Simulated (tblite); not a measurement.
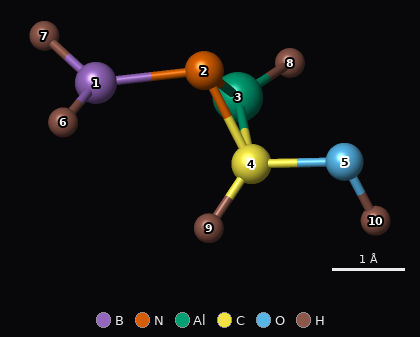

The structure as given in the input (ball-and-stick view, seen at a tilt; atoms are numbered from 1 in the order of the input). Sticks mark near contacts.

CH₅AlBNO: geometry relaxation (part 1 of 2)

- system: CH₅AlBNO, SMILES B[N]1[AlH][CH]1O
- method: GFN1-xTB, R-SCC, ALPB solvent ethylacetate (tblite 0.8.0)

## Input (calc.py)
```python
import json
import numpy as np
from ase import Atoms
from rdkit import Chem
from rdkit.Chem import AllChem
from tblite.ase import TBLite
from ase.units import kJ, mol as mol_
from ase.units import Debye
from ase.optimize import BFGS
from ase.vibrations import Infrared
from ase.thermochemistry import IdealGasThermo

m = Chem.AddHs(Chem.MolFromSmiles('B[N]1[AlH][CH]1O'))
AllChem.EmbedMolecule(m, randomSeed=964)
AllChem.UFFOptimizeMolecule(m, maxIters=200)
system = Atoms([a.GetSymbol() for a in m.GetAtoms()], positions=m.GetConformer().GetPositions())
start = system.get_positions()

system.calc = TBLite(
    method="GFN1-xTB",
    charge=0,
    accuracy=0.1,
    solvation=("alpb", "ethylacetate"),
    verbosity=0,
)
opt = BFGS(system, trajectory="opt.traj", logfile="-")
done = opt.run(fmax=0.005, steps=300)
print("converged:", done, "after", opt.nsteps, "steps")
print("Final positions (angstrom):")
for a in system:
    print(f"{a.symbol:<2} {a.x:12.6f} {a.y:12.6f} {a.z:12.6f}")
print(f"Energy: {system.get_potential_energy() / (kJ / mol_):.6f} kJ/mol")
print(f"Dipole: {np.linalg.norm(system.get_dipole_moment()) / Debye:.4f} D")
print("Charges:", np.round(system.get_charges(), 4))
vib = Infrared(system, delta=0.01, nfree=2)
vib.run()
vib.summary()
nvib = 3 * len(system) - 6
keep = np.sort(np.argsort(np.abs(vib.get_energies()))[-nvib:])  # drop translations and rotations, keep imaginary modes
hnu = vib.get_energies()[keep]
thermo = IdealGasThermo(vib_energies=hnu, potentialenergy=system.get_potential_energy(), atoms=system, geometry="nonlinear",
                        symmetrynumber=1, spin=0.0, ignore_imag_modes=True)
G = thermo.get_gibbs_energy(temperature=500.0, pressure=101325.0)
H, S = thermo.get_enthalpy(500.0, verbose=False), thermo.get_entropy(500.0, 101325.0, verbose=False)
json.dump(dict(energy=system.get_potential_energy(), forces=system.get_forces().tolist(), dipole=system.get_dipole_moment().tolist(), charges=system.get_charges().tolist(),
               symbols=system.get_chemical_symbols(), start=start.tolist(), final=system.positions.tolist(), success=bool(done), hnu=[[e.real, e.imag] for e in hnu], G=G, H=H, S=S, zpe=thermo.get_ZPE_correction(), intensities=vib.intensities[keep].tolist()), open("results.json", "w"))
```

Hardware: 1 thread of Arm Neoverse V1, 24 GiB of memory available, shared host.

Run as:
```bash
python calc.py
```

## Output
```
[17:44:14] UFFTYPER: Warning: hybridization set to SP3 for atom 2
[17:44:14] UFFTYPER: Warning: hybridization set to SP3 for atom 2
      Step     Time          Energy          fmax
BFGS:    0 17:44:14     -415.305302        4.002257
BFGS:    1 17:44:14     -415.631505        2.142535
BFGS:    2 17:44:14     -415.782546        1.961861
BFGS:    3 17:44:14     -415.945159        1.723153
BFGS:    4 17:44:14     -416.111203        1.377148
BFGS:    5 17:44:14     -416.174378        1.043869
BFGS:    6 17:44:14     -416.337783        1.121668
BFGS:    7 17:44:14     -416.410425        1.215402
BFGS:    8 17:44:14     -416.559821        1.038396
BFGS:    9 17:44:14     -416.611089        0.957691
BFGS:   10 17:44:14     -416.697100        0.697379
BFGS:   11 17:44:14     -416.743146        0.906426
BFGS:   12 17:44:14     -416.858652        1.238677
BFGS:   13 17:44:14     -416.969088        1.714004
BFGS:   14 17:44:14     -417.080982        1.448560
BFGS:   15 17:44:14     -417.292648        1.124892
BFGS:   16 17:44:14     -417.393180        1.019719
BFGS:   17 17:44:14     -417.421080        1.065369
BFGS:   18 17:44:14     -417.454214        1.201296
BFGS:   19 17:44:14     -417.482384        0.574712
BFGS:   20 17:44:14     -417.498716        0.427342
BFGS:   21 17:44:14     -417.519199        0.546956
BFGS:   22 17:44:14     -417.542358        0.498677
BFGS:   23 17:44:14     -417.565008        0.513240
BFGS:   24 17:44:14     -417.586718        0.472393
BFGS:   25 17:44:14     -417.607202        0.512818
BFGS:   26 17:44:14     -417.620558        0.390419
BFGS:   27 17:44:14     -417.632180        0.387606
BFGS:   28 17:44:14     -417.642065        0.306273
BFGS:   29 17:44:14     -417.649923        0.298321
BFGS:   30 17:44:14     -417.657542        0.278924
BFGS:   31 17:44:14     -417.666489        0.384691
BFGS:   32 17:44:14     -417.676799        0.345327
BFGS:   33 17:44:14     -417.687626        0.375202
BFGS:   34 17:44:14     -417.697684        0.287476
BFGS:   35 17:44:14     -417.707038        0.353252
BFGS:   36 17:44:14     -417.717186        0.395745
BFGS:   37 17:44:14     -417.730718        0.619706
BFGS:   38 17:44:14     -417.750763        0.834979
BFGS:   39 17:44:14     -417.773871        0.837379
BFGS:   40 17:44:14     -417.814350        0.917590
BFGS:   41 17:44:14     -417.863820        1.388130
BFGS:   42 17:44:14     -417.924748        2.566677
BFGS:   43 17:44:14     -418.008723        1.813852
BFGS:   44 17:44:14     -418.138785        0.810709
BFGS:   45 17:44:14     -418.180290        0.677245
BFGS:   46 17:44:14     -418.208279        0.420813
BFGS:   47 17:44:14     -418.237376        0.437350
BFGS:   48 17:44:14     -418.258586        0.539527
BFGS:   49 17:44:14     -418.276039        0.377745
BFGS:   50 17:44:14     -418.286998        0.459364
BFGS:   51 17:44:14     -418.293158        0.254809
BFGS:   52 17:44:14     -418.298264        0.231887
BFGS:   53 17:44:14     -418.304085        0.144988
BFGS:   54 17:44:14     -418.307253        0.159497
BFGS:   55 17:44:14     -418.311212        0.187835
BFGS:   56 17:44:14     -418.316528        0.273918
BFGS:   57 17:44:14     -418.323701        0.288930
BFGS:   58 17:44:14     -418.332491        0.310690
BFGS:   59 17:44:14     -418.343324        0.362302
BFGS:   60 17:44:14     -418.352825        0.264445
BFGS:   61 17:44:14     -418.358882        0.228726
BFGS:   62 17:44:14     -418.361542        0.190404
BFGS:   63 17:44:14     -418.364424        0.103351
BFGS:   64 17:44:14     -418.365618        0.114919
BFGS:   65 17:44:14     -418.367323        0.138633
BFGS:   66 17:44:14     -418.369928        0.224143
BFGS:   67 17:44:14     -418.375386        0.386696
BFGS:   68 17:44:14     -418.384884        0.570649
BFGS:   69 17:44:14     -418.399124        0.692146
BFGS:   70 17:44:14     -418.410469        0.512577
BFGS:   71 17:44:14     -418.382612        1.118789
BFGS:   72 17:44:14     -418.424327        0.298297
BFGS:   73 17:44:14     -418.426490        0.300155
BFGS:   74 17:44:14     -418.429329        0.129080
BFGS:   75 17:44:14     -418.432363        0.124722
BFGS:   76 17:44:14     -418.435848        0.149213
BFGS:   77 17:44:14     -418.438245        0.119920
BFGS:   78 17:44:14     -418.439227        0.088972
BFGS:   79 17:44:14     -418.439814        0.083314
BFGS:   80 17:44:14     -418.440637        0.098133
BFGS:   81 17:44:14     -418.441858        0.119991
BFGS:   82 17:44:14     -418.443533        0.138256
BFGS:   83 17:44:14     -418.444856        0.130887
BFGS:   84 17:44:14     -418.445813        0.103008
BFGS:   85 17:44:14     -418.446714        0.099883
BFGS:   86 17:44:14     -418.447894        0.127117
BFGS:   87 17:44:14     -418.449462        0.121688
BFGS:   88 17:44:14     -418.451254        0.128843
BFGS:   89 17:44:14     -418.452548        0.105705
BFGS:   90 17:44:14     -418.453098        0.047833
BFGS:   91 17:44:14     -418.453323        0.040768
BFGS:   92 17:44:14     -418.453550        0.042405
BFGS:   93 17:44:14     -418.454114        0.052681
BFGS:   94 17:44:14     -418.454737        0.061329
BFGS:   95 17:44:14     -418.455365        0.053475
BFGS:   96 17:44:14     -418.455618        0.026004
BFGS:   97 17:44:14     -418.455688        0.020710
BFGS:   98 17:44:14     -418.455723        0.019799
BFGS:   99 17:44:14     -418.455793        0.020120
BFGS:  100 17:44:14     -418.455913        0.030425
BFGS:  101 17:44:14     -418.456103        0.036112
BFGS:  102 17:44:14     -418.456307        0.030060
BFGS:  103 17:44:14     -418.456445        0.016593
BFGS:  104 17:44:14     -418.456511        0.013803
BFGS:  105 17:44:14     -418.456543        0.008020
BFGS:  106 17:44:14     -418.456557        0.006792
BFGS:  107 17:44:14     -418.456564        0.008380
BFGS:  108 17:44:14     -418.456568        0.005519
BFGS:  109 17:44:14     -418.456573        0.005670
BFGS:  110 17:44:14     -418.456581        0.006045
BFGS:  111 17:44:14     -418.456594        0.006728
BFGS:  112 17:44:14     -418.456614        0.008684
BFGS:  113 17:44:14     -418.456631        0.007140
BFGS:  114 17:44:14     -418.456638        0.005000
converged: True after 114 steps
Final positions (angstrom):
B     -1.766618    -0.586716     0.000708
N     -0.433551    -0.177000    -0.161558
Al     0.403350     2.037016    -0.740454
C      0.736295    -0.632548    -0.127078
O      1.764031     0.253492    -0.263049
H     -2.223336    -0.637336     1.094137
H     -2.444479    -0.731482    -0.961553
H      0.322714     2.329574     1.125506
H      1.017586    -1.681123    -0.031519
H      2.624008    -0.173877    -0.202543
Energy: -40374.928026 kJ/mol
Dipole: 8.4757 D
Charges: [ 0.296  -0.306   0.0937  0.3909 -0.4414 -0.063  -0.0695 -0.3695  0.0559
  0.4129]
-------------------------------------
 Mode    Frequency        Intensity
  #    meV     cm^-1   (D/Å)^2 amu^-1
-------------------------------------
  0    0.0i      0.3i     0.0023
  1    0.0i      0.0i     0.0000
  2    0.0i      0.0i     0.0000
  3    0.6       4.6      0.5042
  4    3.2      26.1      0.2995
  5    4.3      34.3      0.3208
  6   13.4     107.9      0.2815
  7   17.8     143.2      0.0524
  8   22.9     185.1      1.5915
  9   27.9     224.7      1.2216
 10   28.9     233.1      0.6011
 11   39.0     314.2      4.1851
 12   46.4     374.2      1.1600
 13   49.8     401.9      5.1962
 14   61.9     499.3      8.1770
 15   71.0     572.3      0.3243
 16   99.9     805.5      0.1660
 17  105.5     851.0      1.7113
 18  112.3     905.8      0.9463
 19  118.4     955.0      0.3547
 20  137.9    1111.9      0.9639
 21  144.5    1165.7     20.4344
 22  146.2    1179.6     39.2092
 23  150.1    1211.0      0.3504
 24  163.6    1319.8      0.2668
 25  217.4    1753.0      6.7350
 26  311.8    2514.8      3.5619
 27  314.1    2533.2      4.0462
 28  373.5    3012.8      0.4583
 29  450.7    3635.3      4.2237
-------------------------------------
Zero-point energy: 1.616 eV
Static dipole moment: 8.476 D
Maximum force on atom in `equilibrium`: 0.0050 eV/Å

Enthalpy components at T = 500.00 K:
===============================
Enthalpy components at T = 500.00 K:
===============================
E_pot               -418.457 eV
E_ZPE                  1.612 eV
Cv_trans (0->T)        0.065 eV
Cv_rot (0->T)          0.065 eV
Cv_vib (0->T)          0.339 eV
-------------------------------
U                   -416.376 eV
===============================
(C_v -> C_p)           0.043 eV
-------------------------------
H                   -416.333 eV
===============================

Entropy components at T = 500.00 K and P = 101325.0 Pa:
=================================================
{"":15s}{"S":13s}     {"T*S:13s}
S_trans (1 bar)    0.0018136 eV/K        0.907 eV
S_rot              0.0012128 eV/K        0.606 eV
S_elec             0.0000000 eV/K        0.000 eV
S_vib              0.0012866 eV/K        0.643 eV
S (1 bar -> P)    -0.0000011 eV/K       -0.001 eV
-------------------------------------------------
S                  0.0043119 eV/K        2.156 eV
=================================================

Free energy components at T = 500.00 K and P = 101325.0 Pa:
=======================
    H       -416.333 eV
 -T*S         -2.156 eV
-----------------------
    G       -418.489 eV
=======================
```

## Trajectory as extended XYZ (Å, eV, eV/Å), 10 of the 115 frames kept, from step=0 to step=114
```
10
Properties=species:S:1:pos:R:3:forces:R:3 step=0 energy=-415.30530
B    -1.6748   -0.6435    0.1105    2.0166   0.3846   1.8901
N    -0.4091   -0.0643    0.7422   -3.7556   0.7829  -1.1403
Al    0.0765    1.4886   -0.3199    0.8373  -0.2616   0.0068
C     0.7573   -0.2863   -0.1345    0.6520  -0.4387  -1.7125
O     1.9295   -0.3541    0.6217    1.4243   0.0371  -0.7060
H    -1.7833   -1.8142   -0.0078    0.2017  -0.3074  -0.5861
H    -2.6498    0.0201    0.0213   -0.4865   0.3100   0.3118
H     0.4362    3.0436   -0.3625   -0.4527  -0.0106   0.4213
H     0.6474   -1.0888   -0.9025    0.1931  -0.2839   0.5563
H     2.6699   -0.3012   -0.0359   -0.6302  -0.2124   0.9587
10
Properties=species:S:1:pos:R:3:forces:R:3 step=13 energy=-416.96909
B    -1.6548   -0.5521    0.0822   -0.8435  -0.8613   0.9934
N    -0.4967    0.2433    0.1349   -0.1821  -0.9875  -0.3085
Al    0.7909    1.5637   -0.7508    0.5533   1.1025  -0.7568
C     0.6272   -0.3980   -0.2877    0.0820   0.1062   0.6752
O     1.6724   -0.0982    0.6148    0.8903  -0.9340  -1.1282
H    -1.6214   -1.7364   -0.1465    0.3105   0.0801  -0.4384
H    -2.6723   -0.2691    0.6504    0.0631   0.6025  -0.3203
H     0.1521    3.1292   -0.0131   -0.0257  -0.5367   0.0733
H     0.6823   -1.3903   -0.8413   -0.0327   1.1364   0.6951
H     2.5203   -0.4920    0.2896   -0.8152   0.2917   0.5152
10
Properties=species:S:1:pos:R:3:forces:R:3 step=25 energy=-417.60720
B    -1.7123   -0.6358    0.1332    0.3017  -0.0620   0.1741
N    -0.4891    0.1290    0.2632    0.1294   0.0383  -0.1614
Al    0.8845    1.8198   -1.0902   -0.0758  -0.1651   0.0525
C     0.6257   -0.3975   -0.1195   -0.4513  -0.0191   0.2427
O     1.7760    0.0177    0.4701   -0.1101   0.0687  -0.2181
H    -1.6566   -1.7896   -0.1928    0.0201   0.1272   0.0130
H    -2.7150   -0.1806    0.5630   -0.0716   0.1230  -0.1656
H     0.1180    2.9433    0.1349   -0.0223  -0.0305   0.1365
H     0.6948   -1.2755   -0.7621    0.1525  -0.1281  -0.0893
H     2.4741   -0.6309    0.3328    0.1273   0.0476   0.0155
```

The tblite run behind this (10 atoms in its input) took 2.2 s of wall time on one thread of Arm Neoverse V1. The machine was shared with other jobs, which can slow a run.
